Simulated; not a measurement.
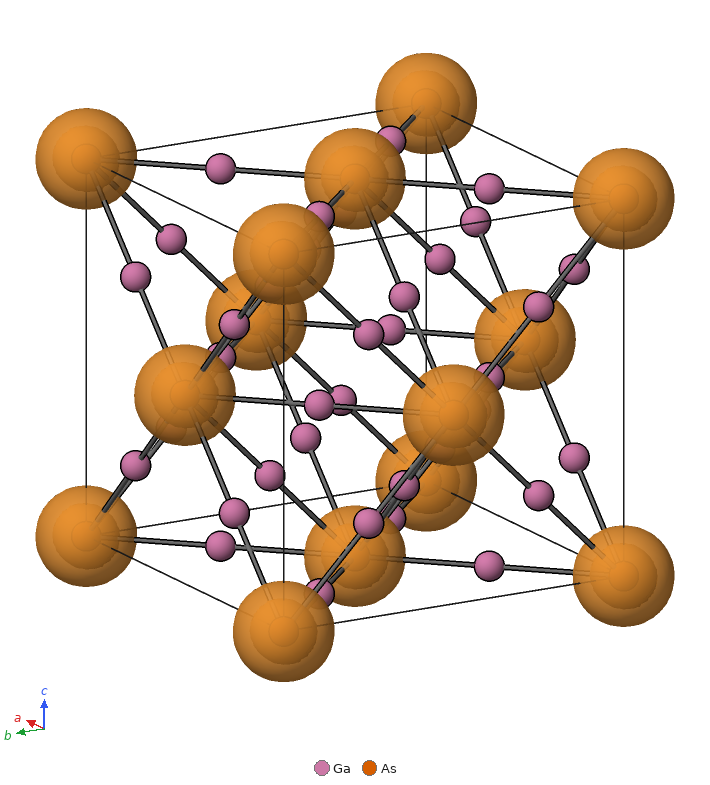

*Ga6As. Isosurface of the electron localisation function at 0.6 (orange), seen at an oblique angle. Only the valence region is drawn (cores and ρ < 0.01 e/Å³ removed). Sticks mark near contacts.*

Space group Fm-3m; a structure generated by program, which may or may not match a known phase; computed without spin polarisation.

The calculation used an electronic-structure code, DFT PBE, scalar-relativistic, plane waves, PAW.

In a PAW calculation such maps are meaningful between the atoms, not at the nuclei.

**Where are the electrons localised?**

The surface consists of four regions wrapped around As (the valence shell of each), counted in one cell of 28 atoms. Regions shared between cells count once.

Values along some short contacts:
Ga–As (2.94 Å): the ELF is about 0.35 at the midpoint.

**How much charge does the calculation move between the atoms?**

Electrons move from Ga towards As. Bader charges: Ga +0.10 and As −0.58 e.

Timing: the PBE single point behind this (7 atoms in its input) took 84 s of wall time on one thread of Intel Xeon Platinum 8375C (Ice Lake), with a peak memory of 0.71 GiB. The host was shared with other jobs. The program was a development build.
